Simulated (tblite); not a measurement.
## C2H3P: geometry relaxation

System: C2H3P.
Method: GFN2-xTB geometry optimisation, gas phase (tblite 0.8.0).

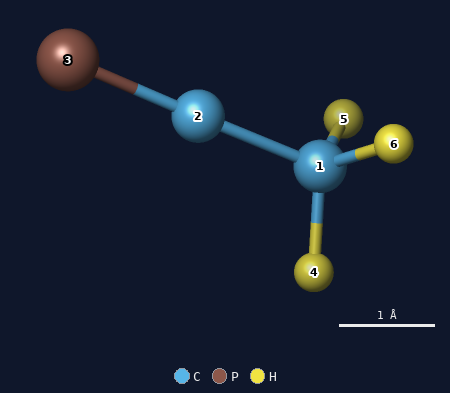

*The structure as given in the input (ball-and-stick view, seen at a tilt; atoms are numbered from 1 in the order of the input).*

Bond lengths as drawn: C–C 1.45 Å, C–H 1.12 to 1.13 Å and C–P 1.56 Å.

Input:
```
{"job": {"kind": "relax", "xc": "GFN2-xTB", "basis": "xTB"}, "charge": 0, "multiplicity": 1}
C     -0.565900    -0.006900    -0.002500
C      0.887000     0.001300    -0.019000
P      2.448100     0.021000    -0.014800
H     -0.948900    -0.543500    -0.909100
H     -0.873300    -0.512700     0.955600
H     -0.943800     1.042800    -0.031800
```

The first line tells a small driver script what to run in tblite; the rest is the geometry in Å.

Machine: 1 CPU thread, shared host.

Launched with:
```bash
OMP_NUM_THREADS=1 python <driver script> task.json out
```

What the program printed:
```
step      E/eV     max force
  0    -224.66731    1.117
  1    -224.70155    0.779
  2    -224.72311    0.752
  3    -224.72970    0.186
  4    -224.73100    0.157
  5    -224.73364    0.074
  6    -224.73381    0.030
  7    -224.73387    0.028
  8    -224.73394    0.043
  9    -224.73408    0.058
 10    -224.73422    0.047
 11    -224.73431    0.033
 12    -224.73435    0.021
 13    -224.73439    0.029
 14    -224.73442    0.026
 15    -224.73444    0.011
 16    -224.73444    0.002
```

Trajectory as extended XYZ (Å, eV, eV/Å), 17 frames, from step=0 to step=16:
```
6
Properties=species:S:1:pos:R:3:forces:R:3 step=0 energy=-224.66731
C    -0.5659   -0.0069   -0.0025    0.1230  -0.0650   0.1000
C     0.8870    0.0013   -0.0190    0.3090   0.0770  -0.0880
P     2.4481    0.0210   -0.0148   -0.6990  -0.0190  -0.0090
H    -0.9489   -0.5435   -0.9091    0.1810   0.3130   0.8880
H    -0.8733   -0.5127    0.9556   -0.0680   0.4530  -1.0190
H    -0.9438    1.0428   -0.0318    0.1540  -0.7580   0.1280
6
Properties=species:S:1:pos:R:3:forces:R:3 step=1 energy=-224.70155
C    -0.5641   -0.0079   -0.0010    0.3530   0.0230   0.0060
C     0.8914    0.0024   -0.0203   -0.7740   0.0510  -0.0700
P     2.4381    0.0207   -0.0149    0.3510  -0.0040  -0.0090
H    -0.9464   -0.5390   -0.8965    0.1030   0.1590   0.6020
H    -0.8742   -0.5062    0.9411   -0.1260   0.2610  -0.6410
H    -0.9416    1.0320   -0.0300    0.0920  -0.4900   0.1130
6
Properties=species:S:1:pos:R:3:forces:R:3 step=2 energy=-224.72311
C    -0.5537   -0.0084    0.0008    0.1030   0.1860  -0.1590
C     0.8783    0.0050   -0.0234    0.7500   0.0390  -0.0350
P     2.4345    0.0203   -0.0153   -0.3320  -0.0060  -0.0190
H    -0.9408   -0.5299   -0.8672   -0.1240  -0.2160  -0.1270
H    -0.8784   -0.4924    0.9086   -0.2980  -0.1990   0.2740
H    -0.9369    1.0075   -0.0251   -0.0980   0.1960   0.0670
6
Properties=species:S:1:pos:R:3:forces:R:3 step=3 energy=-224.72970
C    -0.5532   -0.0063   -0.0013    0.0770   0.0260  -0.0020
C     0.8844    0.0050   -0.0234    0.0610   0.0400  -0.0410
P     2.4345    0.0203   -0.0154    0.1180  -0.0030  -0.0150
H    -0.9430   -0.5336   -0.8727   -0.0390  -0.0950   0.0510
H    -0.8810   -0.4966    0.9163   -0.1770  -0.0190  -0.0550
H    -0.9386    1.0131   -0.0251   -0.0390   0.0510   0.0630
6
Properties=species:S:1:pos:R:3:forces:R:3 step=4 energy=-224.73100
C    -0.5517   -0.0056   -0.0015    0.0310   0.0080   0.0110
C     0.8862    0.0057   -0.0241    0.0040   0.0350  -0.0310
P     2.4359    0.0202   -0.0157    0.1450  -0.0020  -0.0160
H    -0.9437   -0.5353   -0.8717   -0.0190  -0.0690   0.0580
H    -0.8843   -0.4969    0.9153   -0.1390  -0.0010  -0.0730
H    -0.9392    1.0138   -0.0239   -0.0220   0.0290   0.0520
6
Properties=species:S:1:pos:R:3:forces:R:3 step=5 energy=-224.73364
C    -0.5473   -0.0036   -0.0018   -0.0610  -0.0220   0.0250
C     0.8921    0.0089   -0.0271   -0.0480   0.0110   0.0120
P     2.4427    0.0200   -0.0170    0.0710   0.0010  -0.0210
H    -0.9457   -0.5412   -0.8655    0.0310   0.0010   0.0220
H    -0.8974   -0.4972    0.9089   -0.0180   0.0210  -0.0450
H    -0.9413    1.0152   -0.0190    0.0240  -0.0110   0.0080
6
Properties=species:S:1:pos:R:3:forces:R:3 step=6 energy=-224.73381
C    -0.5475   -0.0036   -0.0015   -0.0260  -0.0100   0.0120
C     0.8926    0.0094   -0.0273   -0.0210   0.0060   0.0190
P     2.4439    0.0199   -0.0175    0.0150   0.0020  -0.0220
H    -0.9454   -0.5419   -0.8643    0.0270   0.0000   0.0010
H    -0.8993   -0.4969    0.9074   -0.0150   0.0070  -0.0110
H    -0.9412    1.0150   -0.0183    0.0200  -0.0030   0.0020
6
Properties=species:S:1:pos:R:3:forces:R:3 step=7 energy=-224.73387
C    -0.5479   -0.0037   -0.0012    0.0020  -0.0010   0.0030
C     0.8926    0.0097   -0.0270   -0.0010   0.0020   0.0210
P     2.4443    0.0200   -0.0181   -0.0180   0.0020  -0.0220
H    -0.9449   -0.5421   -0.8640    0.0210  -0.0030  -0.0100
H    -0.9002   -0.4967    0.9068   -0.0180  -0.0030   0.0080
H    -0.9408    1.0149   -0.0181    0.0130   0.0030  -0.0010
6
Properties=species:S:1:pos:R:3:forces:R:3 step=8 energy=-224.73394
C    -0.5483   -0.0039   -0.0009    0.0220   0.0050  -0.0020
C     0.8924    0.0100   -0.0262    0.0130  -0.0020   0.0220
P     2.4445    0.0200   -0.0191   -0.0370   0.0030  -0.0210
H    -0.9439   -0.5424   -0.8639    0.0150  -0.0040  -0.0160
H    -0.9014   -0.4966    0.9064   -0.0190  -0.0090   0.0200
H    -0.9401    1.0149   -0.0179    0.0060   0.0070  -0.0030
6
Properties=species:S:1:pos:R:3:forces:R:3 step=9 energy=-224.73408
C    -0.5490   -0.0043   -0.0001    0.0450   0.0130  -0.0080
C     0.8920    0.0106   -0.0240    0.0310  -0.0120   0.0220
P     2.4443    0.0203   -0.0219   -0.0550   0.0040  -0.0170
H    -0.9413   -0.5431   -0.8641    0.0050  -0.0010  -0.0200
H    -0.9044   -0.4966    0.9060   -0.0180  -0.0150   0.0300
H    -0.9385    1.0151   -0.0175   -0.0090   0.0110  -0.0080
6
Properties=species:S:1:pos:R:3:forces:R:3 step=10 energy=-224.73422
C    -0.5492   -0.0046    0.0008    0.0440   0.0150  -0.0070
C     0.8915    0.0109   -0.0211    0.0340  -0.0200   0.0190
P     2.4436    0.0206   -0.0253   -0.0440   0.0050  -0.0120
H    -0.9382   -0.5437   -0.8647   -0.0020   0.0050  -0.0140
H    -0.9078   -0.4966    0.9060   -0.0120  -0.0130   0.0250
H    -0.9367    1.0154   -0.0173   -0.0210   0.0080  -0.0110
6
Properties=species:S:1:pos:R:3:forces:R:3 step=11 energy=-224.73431
C    -0.5490   -0.0048    0.0015    0.0220   0.0090   0.0000
C     0.8912    0.0108   -0.0185    0.0200  -0.0220   0.0140
P     2.4428    0.0210   -0.0280   -0.0100   0.0050  -0.0080
H    -0.9358   -0.5440   -0.8654   -0.0040   0.0120  -0.0030
H    -0.9103   -0.4968    0.9064   -0.0040  -0.0050   0.0080
H    -0.9358    1.0157   -0.0175   -0.0240   0.0010  -0.0110
6
Properties=species:S:1:pos:R:3:forces:R:3 step=12 energy=-224.73435
C    -0.5487   -0.0047    0.0018    0.0000   0.0030   0.0050
C     0.8912    0.0103   -0.0172    0.0050  -0.0180   0.0100
P     2.4425    0.0212   -0.0292    0.0160   0.0040  -0.0050
H    -0.9349   -0.5438   -0.8658   -0.0020   0.0130   0.0050
H    -0.9112   -0.4970    0.9067    0.0010   0.0020  -0.0050
H    -0.9358    1.0159   -0.0178   -0.0190  -0.0040  -0.0090
6
Properties=species:S:1:pos:R:3:forces:R:3 step=13 energy=-224.73439
C    -0.5484   -0.0046    0.0021   -0.0140  -0.0020   0.0070
C     0.8914    0.0096   -0.0160   -0.0060  -0.0110   0.0060
P     2.4425    0.0215   -0.0302    0.0290   0.0030  -0.0040
H    -0.9343   -0.5433   -0.8660    0.0000   0.0120   0.0080
H    -0.9118   -0.4970    0.9068    0.0030   0.0070  -0.0120
H    -0.9362    1.0159   -0.0183   -0.0110  -0.0070  -0.0060
6
Properties=species:S:1:pos:R:3:forces:R:3 step=14 energy=-224.73442
C    -0.5482   -0.0045    0.0025   -0.0180  -0.0050   0.0060
C     0.8917    0.0086   -0.0148   -0.0100  -0.0030   0.0020
P     2.4428    0.0218   -0.0312    0.0260   0.0010  -0.0020
H    -0.9338   -0.5427   -0.8660    0.0010   0.0070   0.0070
H    -0.9125   -0.4970    0.9068    0.0030   0.0070  -0.0120
H    -0.9370    1.0158   -0.0188   -0.0030  -0.0070  -0.0020
6
Properties=species:S:1:pos:R:3:forces:R:3 step=15 energy=-224.73444
C    -0.5482   -0.0044    0.0027   -0.0090  -0.0040   0.0030
C     0.8920    0.0081   -0.0141   -0.0050   0.0020   0.0000
P     2.4432    0.0220   -0.0319    0.0110   0.0000   0.0000
H    -0.9335   -0.5424   -0.8659    0.0000   0.0020   0.0020
H    -0.9130   -0.4969    0.9065    0.0010   0.0040  -0.0050
H    -0.9374    1.0156   -0.0190    0.0010  -0.0040   0.0000
6
Properties=species:S:1:pos:R:3:forces:R:3 step=16 energy=-224.73444
C    -0.5483   -0.0044    0.0028   -0.0010  -0.0020   0.0000
C     0.8920    0.0081   -0.0140   -0.0010   0.0020   0.0000
P     2.4434    0.0220   -0.0320    0.0020   0.0000   0.0000
H    -0.9334   -0.5423   -0.8658   -0.0010   0.0010   0.0000
H    -0.9132   -0.4968    0.9064    0.0000   0.0010   0.0000
H    -0.9374    1.0155   -0.0190    0.0010  -0.0020   0.0000
```

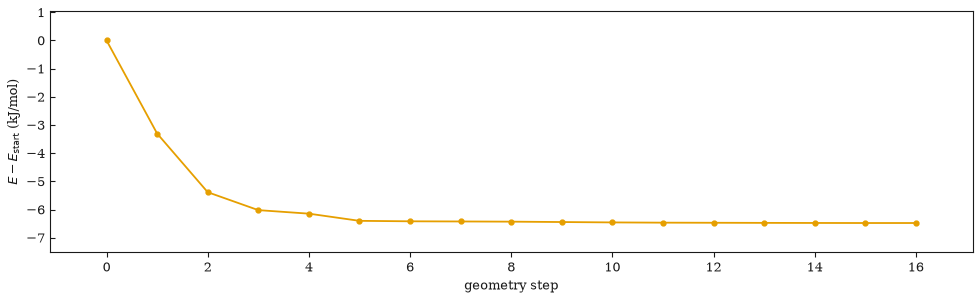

*Progress of the relaxation, step by step (steps are counted from 0).*

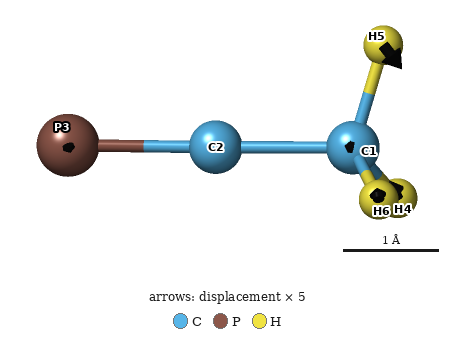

*The starting structure with the displacements as black arrows, magnified 5 times (ball-and-stick view, seen at a tilt). The two geometries are laid on each other by the best rigid fit.*

The largest move after the best rigid fit is that of H5, 0.065 Å. By element the largest moves are H 0.065 Å, C 0.019 Å, P 0.018 Å. Distances before and after: C1–H5 1.126 → 1.092 Å, C1–H4 1.121 → 1.092 Å, C1–C2 1.453 → 1.440 Å, C2–P3 1.561 → 1.552 Å. Among the angles that change: C2–C1–H5 106.6° → 110.3°, H4–C1–H5 112.3° → 108.6°, H5–C1–H6 110.6° → 108.6°. Over 16 geometry steps the energy falls by 6.48 kJ/mol. Largest force component: 1 eV/Å at the start, 0.002 eV/Å at the end. (Atoms are counted from 1 in the order of the input.)

Results in brief:

```csv
quantity,value
outcome,converged
total energy,−224.7344 eV
peak memory,0.18 GiB
```

Run time: the GFN2-xTB geometry optimisation behind this (6 atoms in its input) took 0.04 s on one thread of Arm Neoverse V1. The machine was shared with other jobs.
